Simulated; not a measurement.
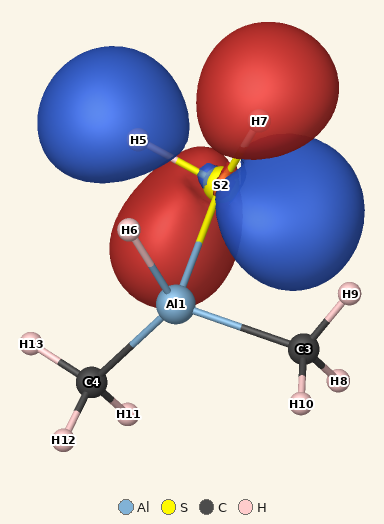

The picture shows: C2H9AlS. The LUMO at ±0.1 Å⁻³ᐟ² (blue and red are the two phases), seen at a tilt.

The product side of a reaction path; geometry: PBE0-D4/def2-TZVP.

The calculation used RKS PBE0-D4/def2-TZVPP.

| atom | x (Å) | y (Å) | z (Å) |
| --- | --- | --- | --- |
| Al | -0.4293 | -0.2347 | -0.3256 |
| S | 1.5717 | 1.3273 | -0.7948 |
| C | -1.3614 | 0.9273 | 0.9623 |
| C | 0.6025 | -1.7815 | 0.3234 |
| H | 2.0101 | 0.6824 | -1.8891 |
| H | -0.9757 | -0.2751 | -1.8342 |
| H | 0.8896 | 2.2282 | -1.5220 |
| H | -0.7556 | 1.1456 | 1.8477 |
| H | -1.6762 | 1.8815 | 0.5279 |
| H | -2.2728 | 0.4342 | 1.3200 |
| H | 1.1887 | -1.5508 | 1.2187 |
| H | -0.0774 | -2.5972 | 0.5954 |
| H | 1.2858 | -2.1870 | -0.4296 |

Where does this orbital lie, and at what energy?

Answer. Its weight (Hirshfeld) is mainly on S2 (about 55 %), H5 (about 20 %) and H7 (about 20 %). Its energy is −0.48 eV.

Timing: a run of the PBE0-D4/def2-TZVPP calculation behind this (13 atoms in its input) took 3.5 s of wall time on 4 threads of Arm Neoverse V2. Command: `dft run in.yaml --threads 4 --pin off --events-out ev --progress --plain --max-ram 9574MiB`. The host was shared, and the program was a development build.
